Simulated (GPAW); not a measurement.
## Dielectric function and optical constants of KZnF3

Aim: the dielectric function of KZnF3, and the optical constants that follow from it.

Calculated with GPAW 26.7.0; DFT, RPBE, plane-wave PAW (GPAW data sets), scalar-relativistic, RPA, optical limit.

## 1. Set-up

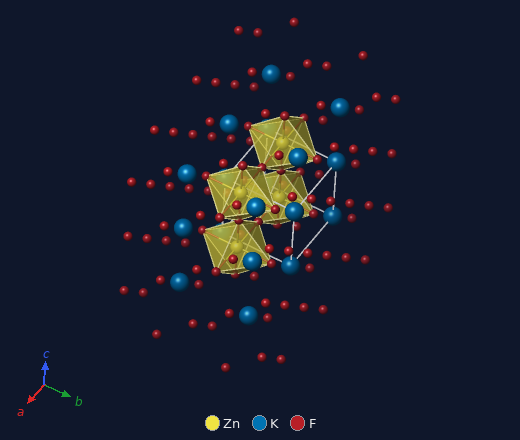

Start, viewed from a free direction; zinc yellow, potassium blue, fluorine red. 2×1×2 cells are drawn. Some periodic images of atoms are drawn too.

## 2. Ground state

First the ground state: is it a metal or has it a gap?

This step: DFT, RPBE, plane-wave PAW (GPAW data sets), scalar-relativistic, ground state (GPAW 26.7.0).

File gs.py:

```python
from ase import Atoms
from ase.dft.bandgap import bandgap
from gpaw import GPAW, PW, FermiDirac

atoms = Atoms(['Zn', 'K', 'F', 'F', 'F'],
              cell=[[4.05000000, 0.00000000, 0.00000000],
                    [0.00000000, 4.05000000, 0.00000000],
                    [0.00000000, 0.00000000, 4.05000000]],
              scaled_positions=[[0.50000000, 0.50000000, 0.50000000],
                                [0.00000000, 0.00000000, 0.00000000],
                                [0.50000000, 0.00000000, 0.50000000],
                                [0.00000000, 0.50000000, 0.50000000],
                                [0.50000000, 0.50000000, 0.00000000]],
              pbc=[True, True, True])
atoms.calc = GPAW(mode=PW(500), xc='RPBE', kpts={'size': (6, 6, 6), 'gamma': True},
                  occupations=FermiDirac(0.05), maxiter=150, txt='gs.txt')
print('energy (eV)', atoms.get_potential_energy())
print('Fermi level (eV)', atoms.calc.get_fermi_level())
print('valence electrons', atoms.calc.get_number_of_electrons())
print('gap (eV)', bandgap(atoms.calc, output=None)[0])
print('direct gap (eV)', bandgap(atoms.calc, direct=True, output=None)[0])
atoms.calc.write('gs.gpw')
```

Run with:

```console
> OMP_NUM_THREADS=1 python gs.py
```

Numbers of over 12 decimals in the logs are rounded to 6 here.

Output:

```text
__  _  _
 | _ |_)|_||  |
 |__||  | ||/\| - 26.7.0

Versions:
  Python: 3.12.14
  ASE:    3.29.0
  Numpy:  2.5.5
  Scipy:  1.18.1
  Libxc:  7.0.0

Input parameters:
  mode=PW(ecut=500.0),
  kpts=MonkhorstPack(size=(6, 6, 6), gamma=True),
  maxiter=150,
  occupations=Occupations(name='fermi-dirac', width=0.05, fixmagmom=False),
  xc=XC(name='RPBE')

Diagonalizing LCAO Hamiltonian
Converting LCAO to pw mode
   .---------.
  /|         |
 * |         |
 |F|   Zn    |
 | |         |
 | .--F------.
 |/    F    /
 K---------*

Atoms  # Å, Bohr magnetons
|   | symbol |        x |        y |        z |    initial magnetic moments |
| 0 |     Zn | 2.025000 | 2.025000 | 2.025000 | ( 0.0000,  0.0000,  0.0000) |
| 1 |      K | 0.000000 | 0.000000 | 0.000000 | ( 0.0000,  0.0000,  0.0000) |
| 2 |      F | 2.025000 | 0.000000 | 2.025000 | ( 0.0000,  0.0000,  0.0000) |
| 3 |      F | 0.000000 | 2.025000 | 2.025000 | ( 0.0000,  0.0000,  0.0000) |
| 4 |      F | 2.025000 | 2.025000 | 0.000000 | ( 0.0000,  0.0000,  0.0000) |

Unit cell  # Å
| periodic |        x |        y |        z |  lengths |    angles |
|      yes | 4.050000 | 0.000000 | 0.000000 | 4.050000 | 90.000000 |
|      yes | 0.000000 | 4.050000 | 0.000000 | 4.050000 | 90.000000 |
|      yes | 0.000000 | 0.000000 | 4.050000 | 4.050000 | 90.000000 |

Number of symmetries: 48
Symmetry operations  # r_c * U_cc + t_c -> r_c
|    | kind |            matrix            |
|  0 |  E   |  1, 0, 0,  0, 1, 0,  0, 0, 1 |
|  1 |  σ   |  1, 0, 0,  0, 1, 0,  0, 0,-1 |
|  2 |  σ   |  1, 0, 0,  0, 0, 1,  0, 1, 0 |
|  3 |  C4  |  1, 0, 0,  0, 0, 1,  0,-1, 0 |
|  4 |  C4  |  1, 0, 0,  0, 0,-1,  0, 1, 0 |
|  5 |  σ   |  1, 0, 0,  0, 0,-1,  0,-1, 0 |
|  6 |  σ   |  1, 0, 0,  0,-1, 0,  0, 0, 1 |
|  7 |  C2  |  1, 0, 0,  0,-1, 0,  0, 0,-1 |
|  8 |  σ   |  0, 1, 0,  1, 0, 0,  0, 0, 1 |
|  9 |  C2  |  0, 1, 0,  1, 0, 0,  0, 0,-1 |
| 10 |  C3  |  0, 1, 0,  0, 0, 1,  1, 0, 0 |
| 11 |  S6  |  0, 1, 0,  0, 0, 1, -1, 0, 0 |
| 12 |  S6  |  0, 1, 0,  0, 0,-1,  1, 0, 0 |
| 13 |  C3  |  0, 1, 0,  0, 0,-1, -1, 0, 0 |
| 14 |  C4  |  0, 1, 0, -1, 0, 0,  0, 0, 1 |
| 15 |  S4  |  0, 1, 0, -1, 0, 0,  0, 0,-1 |
| 16 |  C3  |  0, 0, 1,  1, 0, 0,  0, 1, 0 |
| 17 |  S6  |  0, 0, 1,  1, 0, 0,  0,-1, 0 |
| 18 |  σ   |  0, 0, 1,  0, 1, 0,  1, 0, 0 |
| 19 |  C4  |  0, 0, 1,  0, 1, 0, -1, 0, 0 |
| 20 |  C2  |  0, 0, 1,  0,-1, 0,  1, 0, 0 |
| 21 |  S4  |  0, 0, 1,  0,-1, 0, -1, 0, 0 |
| 22 |  S6  |  0, 0, 1, -1, 0, 0,  0, 1, 0 |
| 23 |  C3  |  0, 0, 1, -1, 0, 0,  0,-1, 0 |
| 24 |  S6  |  0, 0,-1,  1, 0, 0,  0, 1, 0 |
| 25 |  C3  |  0, 0,-1,  1, 0, 0,  0,-1, 0 |
| 26 |  C4  |  0, 0,-1,  0, 1, 0,  1, 0, 0 |
| 27 |  σ   |  0, 0,-1,  0, 1, 0, -1, 0, 0 |
| 28 |  S4  |  0, 0,-1,  0,-1, 0,  1, 0, 0 |
| 29 |  C2  |  0, 0,-1,  0,-1, 0, -1, 0, 0 |
| 30 |  C3  |  0, 0,-1, -1, 0, 0,  0, 1, 0 |
| 31 |  S6  |  0, 0,-1, -1, 0, 0,  0,-1, 0 |
| 32 |  C4  |  0,-1, 0,  1, 0, 0,  0, 0, 1 |
| 33 |  S4  |  0,-1, 0,  1, 0, 0,  0, 0,-1 |
| 34 |  S6  |  0,-1, 0,  0, 0, 1,  1, 0, 0 |
| 35 |  C3  |  0,-1, 0,  0, 0, 1, -1, 0, 0 |
| 36 |  C3  |  0,-1, 0,  0, 0,-1,  1, 0, 0 |
| 37 |  S6  |  0,-1, 0,  0, 0,-1, -1, 0, 0 |
| 38 |  σ   |  0,-1, 0, -1, 0, 0,  0, 0, 1 |
| 39 |  C2  |  0,-1, 0, -1, 0, 0,  0, 0,-1 |
| 40 |  σ   | -1, 0, 0,  0, 1, 0,  0, 0, 1 |
| 41 |  C2  | -1, 0, 0,  0, 1, 0,  0, 0,-1 |
| 42 |  C2  | -1, 0, 0,  0, 0, 1,  0, 1, 0 |
| 43 |  S4  | -1, 0, 0,  0, 0, 1,  0,-1, 0 |
| 44 |  S4  | -1, 0, 0,  0, 0,-1,  0, 1, 0 |
| 45 |  C2  | -1, 0, 0,  0, 0,-1,  0,-1, 0 |
| 46 |  C2  | -1, 0, 0,  0,-1, 0,  0, 0, 1 |
| 47 |  i   | -1, 0, 0,  0,-1, 0,  0, 0,-1 |

BZ-sampling:
  Number of BZ points: 216
  Number of IBZ points: 20

  Monkhorst-Pack size: [6, 6, 6]
  Monkhorst-Pack shift: [0.083333, 0.083333, 0.083333]

K-points  # in reciprocal-cell coordinates
|     |                                coordinates |     weight |
|   0 | (  0.00000000,   0.00000000,   0.00000000) | 0.00462963 |
|   1 | (  0.16666667,   0.00000000,   0.00000000) | 0.02777778 |
|   2 | (  0.16666667,   0.16666667,   0.00000000) | 0.05555556 |
|   3 | (  0.16666667,   0.16666667,   0.16666667) | 0.03703704 |
|   4 | (  0.33333333,   0.00000000,   0.00000000) | 0.02777778 |
|   5 | (  0.33333333,   0.16666667,   0.00000000) | 0.11111111 |
|   6 | (  0.33333333,   0.16666667,   0.16666667) | 0.11111111 |
|   7 | (  0.33333333,   0.33333333,   0.00000000) | 0.05555556 |
|   8 | (  0.33333333,   0.33333333,   0.16666667) | 0.11111111 |
|   9 | (  0.33333333,   0.33333333,   0.33333333) | 0.03703704 |
| ... |                                            |            |
|  19 | (  0.50000000,   0.50000000,   0.50000000) | 0.00462963 |

Plane wave coefficients: 1743
Cutoff: 500.0 eV

Spin-components: 1 (collinear spins)
Bands:           26
Projectors:      26
Spin-degeneracy: 2
Datatype:        complex128

Parallelization:
  kpt:    1
  domain: 1
  band:   1

Density:
  Valence electrons: 42.0
  Components: 1
  Grid points: [21 21 21]
  Charge: 0.0  # |e|

Potential:
  Grid points: [21 21 21]

species:
  Zn:
    name:    Zinc
    id:
    Z:       30.0
    valence: 12
    core:    18
    charge:  0.0  # [|e|]
    compensation charges:
      type: gauss
      rc: 0.37  # [Å]
      lmax: 2
    cutoffs:
      filter: 2.14  # [Å]
      core: 2.28  # [Å]
    projectors
    | kind |    occ | energy [eV] | rcut [Å] |
    |   4s |  2.000 |      -5.882 |    1.286 |
    |   4p |  0.000 |      -1.115 |    1.270 |
    |   3d | 10.000 |     -10.078 |    1.180 |
    |    s |        |      21.329 |    1.286 |
    |    p |        |      26.096 |    1.270 |
    |    d |        |      17.133 |    1.180 |

    Using partial waves for Zn as LCAO basis

  K:
    name:    Potassium
    id:
    Z:       19.0
    valence: 9
    core:    10
    charge:  0.0  # [|e|]
    compensation charges:
      type: gauss
      rc: 0.35  # [Å]
      lmax: 2
    cutoffs:
      filter: 1.91  # [Å]
      core: 1.27  # [Å]
    projectors
    | kind |    occ | energy [eV] | rcut [Å] |
    |   3s |  2.000 |     -35.407 |    1.122 |
    |   4s |  1.000 |      -2.277 |    1.122 |
    |   3p |  6.000 |     -18.838 |    1.106 |
    |    p |        |       8.374 |    1.106 |
    |    d |        |       0.000 |    0.937 |

    Using partial waves for K as LCAO basis

  F:
    name:    Fluorine
    id:
    Z:       9.0
    valence: 7
    core:    2
    charge:  0.0  # [|e|]
    compensation charges:
      type: gauss
      rc: 0.20  # [Å]
      lmax: 2
    cutoffs:
      filter: 1.14  # [Å]
      core: 0.74  # [Å]
    projectors
    | kind |    occ | energy [eV] | rcut [Å] |
    |   2s |  2.000 |     -29.979 |    0.635 |
    |   2p |  5.000 |     -11.057 |    0.635 |
    |    s |        |      -2.768 |    0.635 |
    |    p |        |      16.154 |    0.635 |
    |    d |        |       0.000 |    0.635 |

    Using partial waves for F as LCAO basis

Reference energy: -73402.968479  # eV

eigensolver:
  PPCG
  Converge bands: occupied
  niter=2

density mixing:
  MSR1-Mixer
  Pratt-step length: 0.05
  Maximum mixing coefficient: 0.75
  Old densities: 10
  SVD Regularization: 0.005
  Good broyden scale: 1.0
  Trust region scale: 1.0
  Backstep threshold: 4.0
  History deletion threshold: 6.0
  Fourier metric: weight=20.0, sigma=0.015

occupation numbers:
  Fermi-Dirac:
    width: 0.0500  # eV

poisson solver:
  ecut: 4000.0  # eV

xc functional:
  name: RPBE with 2 nearest neighbor stencil

convergence criteria:
- Maximum [total energy] change in last 3 cyles: 0.0005 eV / valence electron
- Maximum integral of absolute [dens]ity change: 0.0001 electrons / valence electron
- Maximum integral of absolute [eigenst]ate change: 4e-08 eV^2 / valence electron
maximum number of iterations: 150

SCF iterations
|iter     |      energy | eigst |  dens |
|iter:   1||  -20.109130 | -0.18 |       |
|iter:   2||  -19.743046 | -1.48 | -1.16 |
|iter:   3||  -18.623566 | -0.45 | -1.20 |
|iter:   4||  -18.632536 | -2.59 | -1.64 |
|iter:   5||  -18.643304c| -2.35 | -1.96 |
|iter:   6||  -18.644074c| -4.42 | -2.84 |
|iter:   7||  -18.644219c| -5.08 | -3.27 |
|iter:   8||  -18.644237c| -6.05 | -3.81 |
|iter:   9||  -18.644238c| -6.15 | -4.42c|
|iter:  10||  -18.644239c| -6.84 | -5.00c|
|iter:  11||  -18.644239c| -8.08c| -5.92c|

Converged in 11 steps
SCF loop duration: 14.218 s (1.293 s/step)
Energy contributions relative to reference atoms: (reference = -73402.968479)

Energy contributions:
  Kinetic:          45.072193
  Coulomb:         -38.331916
  Zero:              0.049241
  External:          0.000000
  Xc:              -25.433757
  Entropy:          -0.000000
  Spinorbit:         0.000000
  ----------------------------
  Free energy:     -18.644239
  Extrapolated:    -18.644239

dipole moment: (-26.893406, -26.893406, -26.893406)  # |e|*Ang

Fermi level: 3.936
Eigenvalues  # (at kpt = [0.000, 0.000, 0.000])
| band index |      eig [eV] | occ [0-2] |
|          0 |       -25.231 |     2.000 |
|        ... |               |           |
|         13 |        -1.056 |     2.000 |
|         14 |        -1.056 |     2.000 |
|         15 |        -0.072 |     2.000 |
|         16 |        -0.072 |     2.000 |
|         17 |        -0.072 |     2.000 |
|         18 |         0.146 |     2.000 |
|         19 |         0.146 |     2.000 |
|         20 |         0.146 |     2.000 |
|         21 |         6.004 |     0.000 |
|         22 |        10.892 |     0.000 |
|         23 |        10.892 |     0.000 |
|         24 |        11.717 |     0.000 |
|         25 |        13.075 |     0.000 |

Gap: 4.007 eV
Transition (v -> c):
  (s=0, k=19, n=20, [0.50, 0.50, 0.50]) -> (s=0, k=0, n=21, [0.00, 0.00, 0.00])
Direct/indirect transitions are different
Direct gap: 5.857 eV
Transition at: (s=0, k=0, n=20, [0.00, 0.00, 0.00])

--- standard output ---
energy (eV) -18.644239
Fermi level (eV) 3.936296
valence electrons 42.0
gap (eV) 4.007101
direct gap (eV) 5.857372
```

Run time: 16 s. Hardware: 1 thread of Arm Neoverse V2, shared host; peak memory 0.16 GiB.

Read-outs, printed or worked out from the files:

```
energy                 : -18.64 eV
Fermi energy           : 3.936 eV
gap on the k-mesh      : 4.007 eV
direct gap on the mesh : 5.857 eV
electrons              : 42
```

There is a gap, 4.01 eV on this mesh (points off the mesh can give less), so no carriers' term is needed.

## 3. Bands for the response

The response needs many more empty bands than the density does.

This step: DFT, RPBE, plane-wave PAW (GPAW data sets), scalar-relativistic, bands at fixed density (GPAW 26.7.0).

File nscf.py:

```python
from ase.dft.bandgap import bandgap
from gpaw import GPAW, FermiDirac

calc = GPAW('gs.gpw').fixed_density(kpts={'size': (6, 6, 6), 'gamma': True}, nbands=51, convergence={'bands': 45},
                                    occupations=FermiDirac(0.001), txt='nscf.txt')
print('gap (eV)', bandgap(calc, output=None)[0])
print('direct gap (eV)', bandgap(calc, direct=True, output=None)[0])
print('top band over the Fermi level (eV)', min(calc.get_eigenvalues(kpt=k)[44] for k in range(len(calc.get_ibz_k_points()))) - calc.get_fermi_level())
calc.write('full.gpw', mode='all')
```

Run with:

```console
> OMP_NUM_THREADS=1 python nscf.py
```

Output:

```text
Diagonalizing LCAO Hamiltonian
Converting LCAO to pw mode
convergence criteria:
- Maximum integral of absolute [eigenst]ate change: 4e-08 eV^2 / valence electron
maximum number of iterations: 150

SCF iterations
|iter     |      energy | eigst |  dens |
|iter:   1||             | +3.63 |       |
|iter:   2||             | +2.48 |       |
|iter:   3||             | +1.92 |       |
|iter:   4||             | +1.10 |       |
|iter:   5||             | +0.45 |       |
|iter:   6||             | -0.61 |       |
|iter:   7||             | -1.36 |       |
|iter:   8||             | -2.41 |       |
|iter:   9||             | -3.20 |       |
|iter:  10||             | -4.15 |       |
|iter:  11||             | -4.89 |       |
|iter:  12||             | -5.68 |       |
|iter:  13||             | -6.17 |       |
|iter:  14||             | -6.61 |       |
|iter:  15||             | -6.78 |       |
|iter:  16||             | -7.11 |       |
|iter:  17||             | -7.28 |       |
|iter:  18||             | -7.43c|       |
SCF steps: 18
  __  _  _
 | _ |_)|_||  |
 |__||  | ||/\| - 26.7.0

Versions:
  Python: 3.12.14
  ASE:    3.29.0
  Numpy:  2.5.5
  Scipy:  1.18.1
  Libxc:  7.0.0

Input parameters:
  mode=PW(ecut=500.0),
  convergence={'bands': 45},
  gpts=array([21, 21, 21]),
  kpts=MonkhorstPack(size=(6, 6, 6), gamma=True),
  maxiter=150,
  nbands=51,
  occupations=Occupations(name='fermi-dirac', width=0.001, fixmagmom=False),
  parallel={},
  xc=XC(name='RPBE')

--- standard output ---
gap (eV) 4.007101
direct gap (eV) 5.857372
top band over the Fermi level (eV) 25.040999
```

Run time: 39 s. Hardware: 1 thread; peak memory 0.19 GiB.

## 4. Dielectric function, RPA

Local fields let the induced charge screen the field inside the cell, which as a rule lowers ε, most along directions where the density is uneven.

This step: DFT, RPBE, plane-wave PAW (GPAW data sets), scalar-relativistic, RPA, optical limit (GPAW 26.7.0).

File df.py:

```python
from gpaw.response.df import DielectricFunction

df = DielectricFunction('full.gpw', frequencies={'type': 'nonlinear', 'domega0': 0.03, 'omega2': 8},
                        ecut=50,
                        eta=0.15,
                        nbands=45,
                        txt='df.txt')
for direction in ['x']:
    df.get_dielectric_function(xc='RPA', direction=direction, filename=f'df_{direction}.csv')
```

Run with:

```console
> OMP_NUM_THREADS=1 python df.py
```

Output:

```text
Using integrator: PointIntegrator
NonLinearFrequencyDescriptor(from 0.000 to 57.539 eV, 483 points)
Nonperiodic BCs:  [False False False]
Using integrator: PointIntegrator
NonLinearFrequencyDescriptor(from 0.000 to 57.539 eV, 483 points)
Nonperiodic BCs:  [False False False]

Calculating chi0 body with:
    Ground state adapter containing:
    Number of spins: 1
    Number of kpoints: 216
    Number of irreducible kpoints: 20
    Number of completely occupied states: 21
    Number of partially occupied states: 21

    Linear response parametrization:
    q_c: [0.0, 0.0, 0.0]
    Number of frequency points: 483
    Planewave cutoff: 50.0
    Number of bands: 45
    Number of planewaves: 57
    Broadening (eta): 0.15

Integrating chi0 body.

Symmetries of q_c:
    Direct symmetries (Uq -> q): 48
    Indirect symmetries (TUq -> q): 0
In total 48 allowed symmetries.

20 groups of equivalent kpoints. 90.740741% reduction.

Integral kind: spectral function

Calculating chi0 optical extensions with:
    Ground state adapter containing:
    Number of spins: 1
    Number of kpoints: 216
    Number of irreducible kpoints: 20
    Number of completely occupied states: 21
    Number of partially occupied states: 21

    Linear response parametrization:
    Number of frequency points: 483
    Planewave cutoff: 50.0
    Number of bands: 45
    Number of planewaves: 57
    Broadening (eta): 0.15
Integrating chi0 head and wings.

Symmetries of q_c:
    Direct symmetries (Uq -> q): 48
    Indirect symmetries (TUq -> q): 0
In total 48 allowed symmetries.

20 groups of equivalent kpoints. 90.740741% reduction.

Integral kind: spectral function wings
```

It took 6.8 s on 1 thread; peak memory 0.32 GiB.

This step gave:

```
electronic dielectric constant ε∞, mean over x, y and z (by symmetry where fewer were run) : 2.181
```

(Part 1 of 2 ends here.)

[Machine, clock and banner lines and Python warnings are left out of the logs.]

[Logs are printed without paths, hosts, clocks, repeated set-up lines and the standing remarks that a program may print on its own settings, such as how far it seeks lower states.]

[Hosts, paths, dates, database ids (printed as entryN), source tags and the programs' standing remarks are cut or masked in the printed files.]
